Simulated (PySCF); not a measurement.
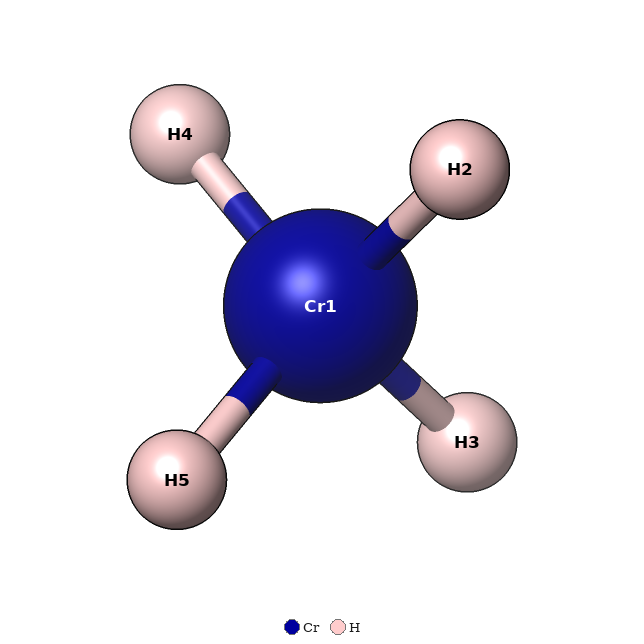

Charge 0, singlet. Computed geometry: PBE0-D3(BJ)/def2-SVP optimisation. No frequency run is at hand to confirm it as a minimum. Other spin states may lie lower. Electric field gradients from the ground-state density, PBE0/pcSseg-1 (pcSseg-2 on Cr) (PySCF 2.14.0), non-relativistic apart from any core potentials.

Give the largest field-gradient component, the quadrupole coupling constant and the asymmetry for 53Cr at Cr1 (Q = −150 mb), 2H at H2 (Q = 2.86 mb).

```json
{"atom": "Cr1", "V_zz (a.u.)": "3.013", "e²qQ/h (MHz)": "−106.2", "η": "0.01"}
{"atom": "H2", "V_zz (a.u.)": "0.104", "e²qQ/h (MHz)": "0.070", "η": "0.30"}
```

Time and hardware: the PBE0/pcSseg-1 Cr:pcSseg-2 NMR shielding run behind this (5 atoms in its input) took 4.5 s on one thread (processor not recorded).
